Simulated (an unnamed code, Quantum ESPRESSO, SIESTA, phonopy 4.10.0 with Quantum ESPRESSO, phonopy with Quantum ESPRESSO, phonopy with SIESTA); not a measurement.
# Cs3In (Fm-3m): frozen phonons in the unit cell

Wanted: relaxed cell and Γ modes of Cs3In (Fm-3m), from more than one program.

Method: DFT LDA, scalar-relativistic, plane waves, PseudoDojo norm-conserving pseudopotentials (first level), in Quantum ESPRESSO 7.5.

The structure was built from a prototype and need not be the compound's stable phase.

**1. Starting point**

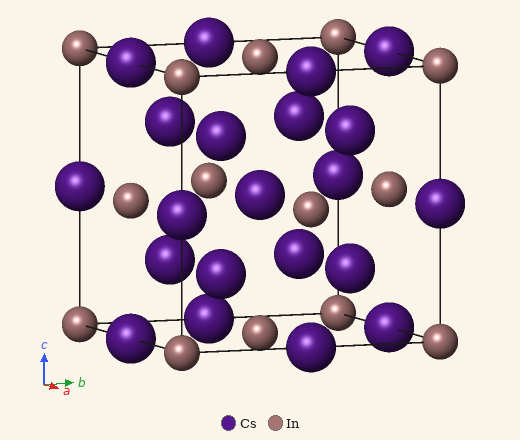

The cell as given, slightly off an axis (caesium purple, indium brown). This picture shows the conventional cell, with its axes. Some periodic images of atoms are drawn too.

As a file:

```cif
data_structure
_symmetry_space_group_name_H-M 'P 1'
_symmetry_Int_Tables_number 1
_cell_length_a 6.6276
_cell_length_b 6.6276
_cell_length_c 6.6276
_cell_angle_alpha 60.000
_cell_angle_beta 60.000
_cell_angle_gamma 60.000
_cell_volume 205.85
loop_
_atom_site_label
_atom_site_type_symbol
_atom_site_fract_x
_atom_site_fract_y
_atom_site_fract_z
_atom_site_occupancy
Cs1 Cs 0.25000 0.25000 0.25000 1
Cs2 Cs 0.75000 0.75000 0.75000 1
Cs3 Cs 0.50000 0.50000 0.50000 1
In4 In 0.00000 0.00000 0.00000 1
```

**2. A probe with smearing**

A cheap run with smearing and empty bands tells whether the crystal has a gap, which sets the smearing width and the k meshes later on.

This step: DFT LDA, scalar-relativistic, plane waves, PAW; PAW set soft_1 (unnamed code).

File input.yaml:

```yaml
crystal:
  lattice:
    - [0.0, 4.68644, 4.68644]
    - [4.68644, 0.0, 4.68644]
    - [4.68644, 4.68644, 0.0]
  atoms:
    - { symbol: Cs, position: [0.25, 0.25, 0.25] }
    - { symbol: Cs, position: [0.75, 0.75, 0.75] }
    - { symbol: Cs, position: [0.5, 0.5, 0.5] }
    - { symbol: In, position: [0.0, 0.0, 0.0] }
kpoints:
  mp_grid: { grid: [4, 4, 4] }
hamiltonian:
  xc: lda
  pseudopotentials: { kind: paw, paw: { folder: soft_1 }, xc_functional: pbe }
scf:
  occupations: { method: gaussian, width: 0.1 }
output:
  forces: true
  stress: true
  eigenvalues: true
```

Run with:

```bash
> dft run input.yaml --threads 4 --pin off --max-ram 9216MiB --backend cpu --events-out ev --progress --plain --runs-dir out
```

Numbers of over 12 decimals in the logs are rounded to 6 here.

Output:

```text
Engine: dft, x86_64-unknown-linux-gnu
Pseudopotentials: kind: paw
Pseudopotential: Cs, paw, valence charge 9, recommended cutoff 420 eV (normal), soft_1/Cs.paw
Pseudopotential: In, paw, valence charge 13, recommended cutoff 420 eV (normal), soft_1/In.paw
Functional definition: SPW92
  exchange = slater_x
  correlation = pw_c
Crystal: 4 atoms, lattice volume = 205.854 Å³
Basis set: ecut = 420 eV, 4015 PW (Γ)
Bands: 24, of which v1, the nominal top of the filled ones, is band 20 counted from 1 (19 counted from 0)
Symmetry: 48 space group operations
Space group: Fm-3m (ITA 225), of the structure as read, at distance tolerance 5.9e-5 Å
k-points: 8 of 64
Non-local potential: Cs, projectors of the file, l = 0: 3, l = 1: 2, l = 2: 2, l = 3: 2
Non-local potential: In, projectors of the file, l = 0: 2, l = 1: 2, l = 2: 2, l = 3: 1
[...]
E_smearing   = -0.033688  (= −TS)
  E_closure    = -0.000000  (closes the sum)
  Σ components = -21971.983859   (vs F -21971.983859, Δ=0.00e0)
--- Forces (eV/Å), atoms counted from 1 ---
  atom   1  Cs     0.00000000     0.00000000     0.00000000
  atom   2  Cs     0.00000000     0.00000000    -0.00000000
  atom   3  Cs     0.00000000    -0.00000000    -0.00000000
  atom   4  In     0.00000000    -0.00000000     0.00000000
  max |Σ_I F_I| component: 2.78e-17 eV/Å
--- Stress (GPa, compression-positive) ---
       -0.321678      -0.000000      -0.000000
       -0.000000      -0.321678      -0.000000
        0.000000       0.000000      -0.321678
  P = ⅓ Tr σ = -0.3217 GPa (-3.217 kbar)
--- Band table (eV; the first three rows and the last of 8) ---
  k-point 0: bands = [... 16 lower, -3.8246, 0.9128, 5.8671, 5.8671, 5.8671, 6.4638, 6.5076, 6.5076]
  k-point 1: bands = [... 16 lower, -3.8357, 1.1143, 5.1792, 5.7256, 5.7256, 7.2069, 7.2069, 7.7218]
  k-point 2: bands = [... 16 lower, -3.8457, 1.2865, 5.0513, 5.7237, 5.7237, 7.5385, 7.8487, 7.8487]
  k-point 7: bands = [... 16 lower, -3.9061, 1.3095, 5.4941, 5.4941, 6.0980, 6.8009, 7.5759, 7.5759]
[key lines of the parts left out:]
SCF converged after 7 iterations
Free energy (F): -21971.983859 eV
Fermi energy:    5.847474 eV
```

The job ended after 1.6 s (4 threads of Intel Xeon at 2.70GHz, shared host; peak memory 0.51 GiB).

Worked out from the results:

```
pressure          : -0.3217 GPa
volume per atom   : 51.46 Å³
gap on the k-mesh : 0 eV
```

No gap opens on this mesh, so smearing is kept; the start stands at -0.32 GPa.

**3. The level's own cell, Quantum ESPRESSO LDA**

A level has its own equilibrium cell, which is sought here; levels that aren't relaxed below take the first one's cell. Plane waves with PseudoDojo NC potentials: the basis doesn't move with the atoms and converges with the cutoff.

This step: DFT LDA, scalar-relativistic, plane waves, PseudoDojo norm-conserving pseudopotentials (Quantum ESPRESSO 7.5).

File relax.py:

```python
import os
import numpy as np
from ase.io import read, write
from ase.calculators.espresso import Espresso, EspressoProfile
from ase.constraints import FixSymmetry
from ase.optimize import BFGS
from ase.filters import FrechetCellFilter

def calculator(label):
    return Espresso(profile=EspressoProfile(command='mpirun -n 4 pw.x -nk 4', pseudo_dir=os.path.abspath('pseudo')), directory=label,
                    pseudopotentials={'Cs': 'Cs.upf', 'In': 'In.upf'}, kpts=(8, 8, 8),
                    input_data=dict(ecutwfc=73.0, ecutrho=292.0, occupations='smearing', smearing='fd', degauss=0.00735, conv_thr=1e-10,
                                    mixing_beta=0.7, electron_maxstep=200, tprnfor=True, tstress=True, disk_io='none'))

atoms = read('POSCAR')
atoms.set_constraint(FixSymmetry(atoms, symprec=1e-3))
atoms.calc = calculator('relax')
opt = BFGS(FrechetCellFilter(atoms), trajectory='relax.traj')
if not opt.run(fmax=0.002, steps=80):
    raise RuntimeError('relaxation not converged')
print('cell', atoms.cell.cellpar().round(4), 'volume per atom', round(atoms.get_volume() / len(atoms), 4))
```

File POSCAR:

```
Cs In
 1.0000000000000000
     0.0000000000000000    4.6864400000000002    4.6864400000000002
     4.6864400000000002    0.0000000000000000    4.6864400000000002
     4.6864400000000002    4.6864400000000002    0.0000000000000000
 Cs  In 
   3   1
Direct
  0.2500000000000000  0.2500000000000000  0.2500000000000000
  0.7500000000000000  0.7500000000000000  0.7500000000000000
  0.5000000000000000  0.5000000000000000  0.5000000000000000
  0.0000000000000000  0.0000000000000000 -0.0000000000000000
```

Run with:

```bash
> python relax.py
```

Output:

```text
[clock times left out]
Step          Energy          fmax
BFGS:    0    -3715.995564        0.070358
BFGS:    1    -3715.995772        0.068794
BFGS:    2    -3716.000535        0.002878
BFGS:    3    -3716.000541        0.000046
cell [ 6.55  6.55  6.55 60.   60.   60.  ] volume per atom 49.6755
```

Relaxation path:

```csv
step,energy less that of the first step (eV),volume (Å³)
1,0.0000,205.85
2,-0.0002,205.70
3,-0.0050,198.99
4,-0.0050,198.70
```

```csv
"conventional cell, symmetrised",before,after,change
a (Å),9.373,9.263,-1.2 %
b (Å),9.373,9.263,-1.2 %
c (Å),9.373,9.263,-1.2 %
volume (Å³/atom),51.46,49.68,-3.5 %
```

Final coordinates:

```cif
data_structure
_symmetry_space_group_name_H-M 'P 1'
_symmetry_Int_Tables_number 1
_cell_length_a 6.5500
_cell_length_b 6.5500
_cell_length_c 6.5500
_cell_angle_alpha 60.000
_cell_angle_beta 60.000
_cell_angle_gamma 60.000
_cell_volume 198.70
loop_
_atom_site_label
_atom_site_type_symbol
_atom_site_fract_x
_atom_site_fract_y
_atom_site_fract_z
_atom_site_occupancy
Cs1 Cs 0.25000 0.25000 0.25000 1
Cs2 Cs 0.75000 0.75000 0.75000 1
Cs3 Cs 0.50000 0.50000 0.50000 1
In4 In 0.00000 0.00000 0.00000 1
```

Numbers from this step:

```yaml
volume_per_atom: 49.68 Å³
```

The cutoff is raised for this step, since the stress converges more slowly than the forces and a low one would shrink the cell.

**4. Forces on displaced atoms, Quantum ESPRESSO LDA (own cell)**

At the zone centre all cells move alike, so single atoms of the unit cell are moved, by 0.01 Å along the few directions that symmetry leaves unlike.

File forces.py:

```python
import os
import numpy as np
from ase.io import read, write
from ase.calculators.espresso import Espresso, EspressoProfile
from glob import glob

def calculator(label):
    return Espresso(profile=EspressoProfile(command='mpirun -n 4 pw.x -nk 4', pseudo_dir=os.path.abspath('pseudo')), directory=label,
                    pseudopotentials={'Cs': 'Cs.upf', 'In': 'In.upf'}, kpts=(8, 8, 8),
                    input_data=dict(ecutwfc=62.0, ecutrho=248.0, occupations='smearing', smearing='fd', degauss=0.00735, conv_thr=1e-10,
                                    mixing_beta=0.7, electron_maxstep=200, tprnfor=True, tstress=False, disk_io='none'))

forces = []
for name in sorted(glob('POSCAR-*')):
    atoms = read(name, format='vasp')
    atoms.calc = calculator(name.replace('POSCAR', 'disp'))
    forces.append(atoms.get_forces())
    print(name, 'energy', round(atoms.get_potential_energy(), 6), 'eV  largest force', round(float(abs(forces[-1]).max()), 5), 'eV/A', flush=True)
np.save('forces.npy', np.array(forces))
```

File POSCAR:

```
Cs In
 1.0000000000000000
     0.0000000000000000    4.6315255999999980    4.6315255999999989
     4.6315255999999971    0.0000000000000000    4.6315255999999989
     4.6315255999999971    4.6315255999999980    0.0000000000000000
 Cs  In 
   3   1
Direct
  0.2500000000000000  0.2500000000000000  0.2500000000000000
  0.7500000000000000  0.7499999999999999  0.7500000000000001
  0.5000000000000000  0.5000000000000000  0.5000000000000000
  0.0000000000000000 -0.0000000000000000  0.0000000000000000
```

File displace.py:

```python
import phonopy
from phonopy.interface.calculator import read_crystal_structure, write_supercells_with_displacements

cell, info = read_crystal_structure('POSCAR', interface_mode='vasp')
ph = phonopy.Phonopy(cell, supercell_matrix=[1, 1, 1], primitive_matrix='P')
ph.generate_displacements(distance=0.01)
write_supercells_with_displacements('vasp', ph.supercell, ph.supercells_with_displacements)
ph.save('phonopy_disp.yaml')
print(len(ph.supercells_with_displacements), 'displaced supercells of', len(ph.supercell), 'atoms')
```

Run with:

```bash
> python displace.py
> python forces.py
```

Output:

```text
POSCAR-001 energy -3715.990748 eV  largest force 0.00694 eV/A
POSCAR-002 energy -3715.990755 eV  largest force 0.00587 eV/A
POSCAR-003 energy -3715.990762 eV  largest force 0.00486 eV/A
```

The largest force components lie between 0.0049 and 0.0069 eV/Å; forces this small want a tight SCF.

**5. Force constants by phonopy, Quantum ESPRESSO LDA (own cell)**

Forces over shifts give the constants, symmetry fills in the rest, and the drift of the forces is removed so that the acoustic modes vanish at Γ.

File phonons.py:

```python
import numpy as np
import phonopy

ph = phonopy.load('phonopy_disp.yaml', produce_fc=False, is_nac=False)
f = np.load('forces.npy')
ph.forces = f - f.mean(axis=1, keepdims=True)
ph.produce_force_constants()
ph.symmetrize_force_constants()
ph.run_qpoints([[0, 0, 0]])
print('THz', np.round(ph.qpoints.frequencies[0], 3))
ph.set_irreps([0, 0, 0], degeneracy_tolerance=0.05)
ph.show_irreps()
```

Run with:

```bash
> python phonons.py
```

Output:

```text
THz [-0.     0.     0.     1.196  1.196  1.196  1.467  1.467  1.467  1.738
  1.738  1.738]

-------------------------------
  Irreducible representations
-------------------------------
q-point: [0. 0. 0.]
Point group: m-3m
Point group at q-point: m-3m

Original rotation matrices:

     1         2         3         4         5         6
 --------  --------  --------  --------  --------  --------
  1  0  0  -1  0  0   1  1  1  -1 -1 -1   0  1  0   0 -1  0
  0  1  0   0 -1  0   0  0 -1   0  0  1   1  0  0  -1  0  0
  0  0  1   0  0 -1  -1  0  0   1  0  0  -1 -1 -1   1  1  1

     7         8         9        10        11        12
 --------  --------  --------  --------  --------  --------
  0  0 -1   0  0  1  -1 -1 -1   1  1  1   0 -1  0   0  1  0
  1  1  1  -1 -1 -1   0  0  1   0  0 -1  -1  0  0   1  0  0
  0 -1  0   0  1  0   0  1  0   0 -1  0   0  0 -1   0  0  1

    13        14        15        16        17        18
 --------  --------  --------  --------  --------  --------
  0  0  1   0  0 -1  -1  0  0   1  0  0   0  0  1   0  0 -1
 -1 -1 -1   1  1  1   0 -1  0   0  1  0   1  0  0  -1  0  0
  1  0  0  -1  0  0   1  1  1  -1 -1 -1   0  1  0   0 -1  0

    19        20        21        22        23        24
 --------  --------  --------  --------  --------  --------
 -1  0  0   1  0  0  -1 -1 -1   1  1  1   0 -1  0   0  1  0
  1  1  1  -1 -1 -1   0  1  0   0 -1  0   0  0 -1   0  0  1
  0  0 -1   0  0  1   1  0  0  -1  0  0   1  1  1  -1 -1 -1

    25        26        27        28        29        30
 --------  --------  --------  --------  --------  --------
  0  1  0   0 -1  0   0  0 -1   0  0  1   1  0  0  -1  0  0
 -1 -1 -1   1  1  1   0 -1  0   0  1  0   0  0  1   0  0 -1
  0  0  1   0  0 -1  -1  0  0   1  0  0  -1 -1 -1   1  1  1

    31        32        33        34        35        36
 --------  --------  --------  --------  --------  --------
  1  1  1  -1 -1 -1   0  1  0   0 -1  0   0  0 -1   0  0  1
[...]
37        38        39        40        41        42
 --------  --------  --------  --------  --------  --------
[...]
43        44        45        46        47        48
 --------  --------  --------  --------  --------  --------
[...]
Transformation matrix:

 0.000  0.500  0.500
 0.500  0.000  0.500
 0.500  0.500  0.000

Rotation matrices after transformation matrix:

     E         i        C4        S4       C4^2       sgh
 --------  --------  --------  --------  --------  --------
[...]
C4        S4       C4^2       sgh       C2        sgd
 --------  --------  --------  --------  --------  --------
[...]
C4^2       sgh       C2        sgd       C3        S6
 --------  --------  --------  --------  --------  --------
[...]
C2        sgd       C3        S6        C4        S4
 --------  --------  --------  --------  --------  --------
[...]
C3        S6        C2        sgd       C3        S6
 --------  --------  --------  --------  --------  --------
[...]
C4        S4        C3        S6        C4        S4
 --------  --------  --------  --------  --------  --------
[...]
0  1  0   0 -1  0   0  0  1   0  0 -1   0  0  1   0  0 -1
  1  0  0  -1  0  0   1  0  0  -1  0  0   0 -1  0   0  1  0

    C3        S6        C2        sgd       C3        S6
 --------  --------  --------  --------  --------  --------
  0 -1  0   0  1  0  -1  0  0   1  0  0   0 -1  0   0  1  0
  0  0  1   0  0 -1   0  0  1   0  0 -1   0  0 -1   0  0  1
 -1  0  0   1  0  0   0  1  0   0 -1  0   1  0  0  -1  0  0

    C2        sgd       C3        S6        C4        S4
 --------  --------  --------  --------  --------  --------
 -1  0  0   1  0  0   0  1  0   0 -1  0   1  0  0  -1  0  0
  0  0 -1   0  0  1   0  0 -1   0  0  1   0  0 -1   0  0  1
  0 -1  0   0  1  0  -1  0  0   1  0  0   0  1  0   0 -1  0

Character table:

  1 (  -0.000): T1u
    ( 3,   0.0) ( 3, 180.0) ( 1,   0.0) ( 1, 180.0) ( 1, 180.0) ( 1,   0.0)
    ( 1,   0.0) ( 1, 180.0) ( 1, 180.0) ( 1,   0.0) ( 1, 180.0) ( 1,   0.0)
    ( 1, 180.0) ( 1,   0.0) ( 1, 180.0) ( 1,   0.0) ( 0,   0.0) ( 0,   0.0)
    ( 1, 180.0) ( 1,   0.0) ( 0,   0.0) ( 0,   0.0) ( 1,   0.0) ( 1, 180.0)
    ( 0,   0.0) ( 0,   0.0) ( 1, 180.0) ( 1,   0.0) ( 0,   0.0) ( 0,   0.0)
    ( 1,   0.0) ( 1, 180.0) ( 0,   0.0) ( 0,   0.0) ( 1,   0.0) ( 1, 180.0)
    ( 0,   0.0) ( 0,   0.0) ( 1, 180.0) ( 1,   0.0) ( 0,   0.0) ( 0,   0.0)
    ( 1, 180.0) ( 1,   0.0) ( 0,   0.0) ( 0,   0.0) ( 1,   0.0) ( 1, 180.0)

  4 (   1.196): T1u
    ( 3,   0.0) ( 3, 180.0) ( 1,   0.0) ( 1, 180.0) ( 1, 180.0) ( 1,   0.0)
    ( 1,   0.0) ( 1, 180.0) ( 1, 180.0) ( 1,   0.0) ( 1, 180.0) ( 1,   0.0)
    ( 1, 180.0) ( 1,   0.0) ( 1, 180.0) ( 1,   0.0) ( 0,   0.0) ( 0,   0.0)
    ( 1, 180.0) ( 1,   0.0) ( 0,   0.0) ( 0,   0.0) ( 1,   0.0) ( 1, 180.0)
    ( 0,   0.0) ( 0,   0.0) ( 1, 180.0) ( 1,   0.0) ( 0,   0.0) ( 0,   0.0)
    ( 1,   0.0) ( 1, 180.0) ( 0,   0.0) ( 0,   0.0) ( 1,   0.0) ( 1, 180.0)
    ( 0,   0.0) ( 0,   0.0) ( 1, 180.0) ( 1,   0.0) ( 0,   0.0) ( 0,   0.0)
    ( 1, 180.0) ( 1,   0.0) ( 0,   0.0) ( 0,   0.0) ( 1,   0.0) ( 1, 180.0)

  7 (   1.467): T2g
[...]
10 (   1.738): T1u
    ( 3,   0.0) ( 3, 180.0) ( 1,   0.0) ( 1, 180.0) ( 1, 180.0) ( 1,   0.0)
    ( 1,   0.0) ( 1, 180.0) ( 1, 180.0) ( 1,   0.0) ( 1, 180.0) ( 1,   0.0)
    ( 1, 180.0) ( 1,   0.0) ( 1, 180.0) ( 1,   0.0) ( 0,   0.0) ( 0,   0.0)
    ( 1, 180.0) ( 1,   0.0) ( 0,   0.0) ( 0,   0.0) ( 1,   0.0) ( 1, 180.0)
    ( 0,   0.0) ( 0,   0.0) ( 1, 180.0) ( 1,   0.0) ( 0,   0.0) ( 0,   0.0)
    ( 1,   0.0) ( 1, 180.0) ( 0,   0.0) ( 0,   0.0) ( 1,   0.0) ( 1, 180.0)
    ( 0,   0.0) ( 0,   0.0) ( 1, 180.0) ( 1,   0.0) ( 0,   0.0) ( 0,   0.0)
    ( 1, 180.0) ( 1,   0.0) ( 0,   0.0) ( 0,   0.0) ( 1,   0.0) ( 1, 180.0)
```

Worked out from the results:

```
highest optical zone-centre mode (no LO-TO term) : 57.98 cm⁻¹
lowest optical zone-centre mode                  : 39.88 cm⁻¹
```

No LO-TO term; unit eigenvectors of the mass-weighted matrix. The modes at Γ (shares of kinetic energy by element, %):

```csv
mode,frequency (cm⁻¹),symmetry,Cs %,In %
1,0.0,T1u,78,22
2,0.0,T1u,78,22
3,0.0,T1u,78,22
4,39.9,T1u,45,55
5,39.9,T1u,45,55
6,39.9,T1u,45,55
7,48.9,T2g,100,0
8,48.9,T2g,100,0
9,48.9,T2g,100,0
10,58.0,T1u,78,22
11,58.0,T1u,78,22
12,58.0,T1u,78,22
```

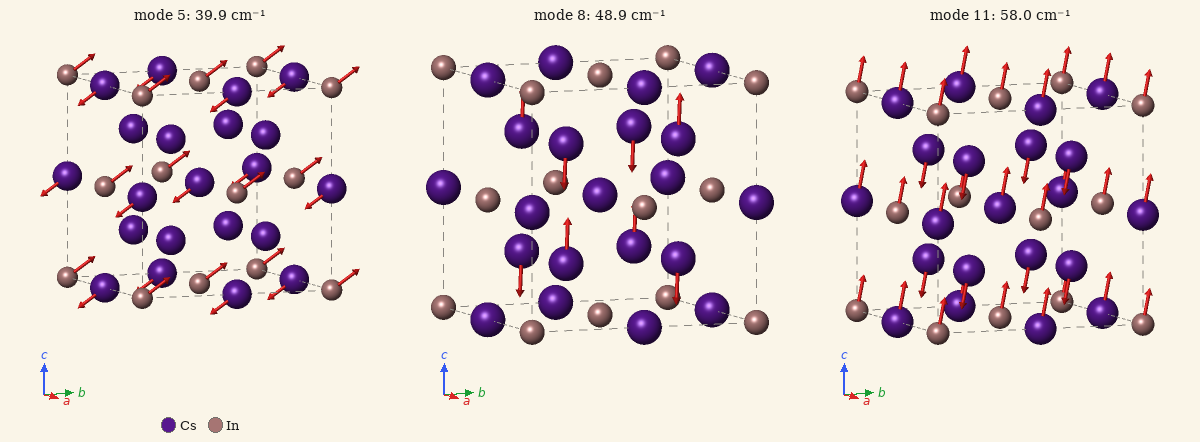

Displacement patterns of modes 5, 8 and 11 at Γ; arrows are exaggerated. Some periodic images of atoms are drawn too.

The lowest optical mode at Γ lies at 40 cm⁻¹.

**6. Relaxing the cell, SIESTA LDA DZP**

A level has its own equilibrium cell, which is sought here; levels that aren't relaxed below take the first one's cell. Strictly confined atomic orbitals (DZP) keep the basis small; forces then carry an error of the basis and a ripple from the real-space grid.

This step: DFT LDA, numerical atomic orbitals (DZP), PseudoDojo norm-conserving pseudopotentials converted to PSML (SIESTA 5.4.2).

File relax.py:

```python
import os
import numpy as np
from ase.io import read, write
from ase.units import Rydberg
from ase.calculators.siesta import Siesta
from ase.calculators.siesta.parameters import Species
from ase.constraints import FixSymmetry
from ase.optimize import BFGS
from ase.filters import FrechetCellFilter

def calculator(label):
    return Siesta(label='siesta', directory=label, command='mpirun -n 4 siesta < PREFIX.fdf > PREFIX.out', xc='PW92', basis_set='DZP',
                  energy_shift=0.005 * Rydberg, mesh_cutoff=800 * Rydberg, spin='non-polarized', pseudo_path=os.path.abspath('pseudo'), symlink_pseudos=True,
                  species=[Species(symbol=e, basis_set='DZP', pseudopotential=e + '.psml') for e in ['Cs', 'In']],
                  fdf_arguments={'kgrid.MonkhorstPack': ['8 0 0 0.0', '0 8 0 0.0', '0 0 8 0.0'], 'SCF.DM.Tolerance': 1e-6, 'MaxSCFIterations': 200, 'SCF.MustConverge': True,
                                 'ElectronicTemperature': '0.1 eV', 'SCF.Mixer.Weight': 0.2, 'SCF.Mixer.History': 8, 'Diag.ParallelOverK': True,
                                 'Grid.CellSampling': ['0.5 0.5 0.0', '0.5 0.0 0.5', '0.0 0.5 0.5']})

atoms = read('POSCAR')
atoms.set_constraint(FixSymmetry(atoms, symprec=1e-3))
atoms.calc = calculator('relax')
opt = BFGS(FrechetCellFilter(atoms), trajectory='relax.traj')
if not opt.run(fmax=0.002, steps=80):
    raise RuntimeError('relaxation not converged')
print('cell', atoms.cell.cellpar().round(4), 'volume per atom', round(atoms.get_volume() / len(atoms), 4))
```

POSCAR is that of step 4.

Run with:

```bash
> python relax.py
```

Output:

```text
[clock times left out]
Step          Energy          fmax
BFGS:    0    -3713.376299        0.524031
BFGS:    1    -3713.387785        0.501308
BFGS:    2    -3713.546499        0.189828
BFGS:    3    -3713.585607        0.072020
BFGS:    4    -3713.591795        0.002996
BFGS:    5    -3713.591814        0.000029
cell [ 7.1175  7.1175  7.1175 60.     60.     60.    ] volume per atom 63.7389
```

Relaxation path:

```csv
step,energy less that of the first step (eV),volume (Å³)
1,0.0000,198.70
2,-0.0115,199.82
3,-0.1702,226.17
4,-0.2093,243.91
5,-0.2155,255.43
6,-0.2155,254.96
```

```csv
"conventional cell, symmetrised",before,after,change
a (Å),9.263,10.066,+8.7 %
b (Å),9.263,10.066,+8.7 %
c (Å),9.263,10.066,+8.7 %
volume (Å³/atom),49.68,63.74,+28.3 %
```

The relaxed structure:

```cif
data_structure
_symmetry_space_group_name_H-M 'P 1'
_symmetry_Int_Tables_number 1
_cell_length_a 7.1175
_cell_length_b 7.1175
_cell_length_c 7.1175
_cell_angle_alpha 60.000
_cell_angle_beta 60.000
_cell_angle_gamma 60.000
_cell_volume 254.96
loop_
_atom_site_label
_atom_site_type_symbol
_atom_site_fract_x
_atom_site_fract_y
_atom_site_fract_z
_atom_site_occupancy
Cs1 Cs 0.25000 0.25000 0.25000 1
Cs2 Cs 0.75000 0.75000 0.75000 1
Cs3 Cs 0.50000 0.50000 0.50000 1
In4 In 0.00000 0.00000 0.00000 1
```

Numbers from this step:

| Quantity | Value |
| --- | --- |
| volume per atom | 63.74 Å³ |

Its volume is 28.3 % above that of the first level, more than one functional should allow: the basis or the potentials of one of the two are at fault.

[end of part 1 of 2]

[Host names and launcher messages were left out of these logs when they were recorded.]

[Logs are printed without paths, hosts, clocks, repeated set-up lines and the standing remarks that a program may print on its own settings, such as how far it seeks lower states.]

[Hosts, paths, dates, database ids (printed as entryN), source tags and the programs' standing remarks are cut or masked in the printed files.]
